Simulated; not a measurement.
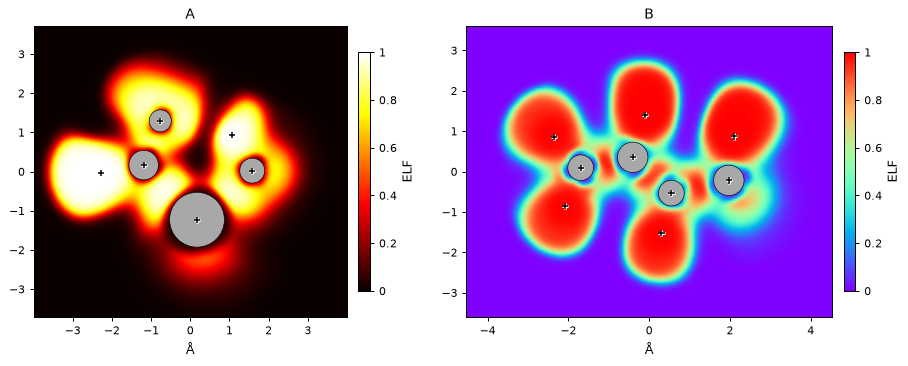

The electron localisation function of 2 systems, each on a plane through atoms (crosses mark nuclei in the plane; grey discs cover the cores).

Level of theory: RKS PBE0/def2-SVP.

System 1: CH₆NOSi (SMILES [NH3+][SiH2]C=O) (charge +1), the plane of atoms O4, C3 and H10. 

```xyz
10

N    -0.9316    0.7855    0.3305
Si    0.0035   -0.8462    0.4574
C     1.3038   -0.3118   -0.8912
O     1.1382    0.7906   -1.3553
H    -0.9413    1.3522    1.1866
H    -1.9013    0.7093    0.0020
H    -0.3777    1.3013   -0.3990
H     0.5114   -0.9221    1.8459
H    -0.9515   -1.9016    0.0506
H     2.1467   -0.9572   -1.2274
```

System 2: C₂H₇N₂ (SMILES CN[CH+]N) (charge +1), the plane of atoms H10, N4 and H11. 

```xyz
11

C    -0.6726    1.5469    0.1021
N    -0.5171    0.0995    0.0580
C     0.6222   -0.5222   -0.0771
N     0.7895   -1.8248   -0.1195
H    -1.1219    1.8468    1.0591
H    -1.3183    1.8798   -0.7224
H     0.3095    2.0257    0.0026
H    -1.3708   -0.4514    0.1404
H     1.5223    0.0972   -0.1631
H     1.7214   -2.2116   -0.2276
H     0.0222   -2.4875   -0.0486
```

> Which map belongs to which system?

Panel A is system 1, CH₆NOSi: the plane holds N, Si, C, O and H. C–O (1.21 Å): the ELF peaks at about 0.85 between the atoms: a short, multiple covalent bond. Panel B is system 2, C₂H₇N₂: the plane holds C, N and H. C–N (1.30 Å): the ELF peaks at about 0.90 between the atoms (localised, covalent bonding).

Time and hardware: of two timed runs behind this (PBE0/def2-SVP relaxation; inputs of 10 to 11 atoms), the shorter took 38 s of wall time and the longer 46 s, on one thread of Arm Neoverse N1 or Intel Xeon at 2.5 GHz (Skylake/Cascade Lake). Launch command: `dft run input.yaml --threads 1 --pin off --max-ram 2048MiB --backend cpu --events-out ev --progress --plain --runs-dir out`. The hosts were shared, and the program was a development build.
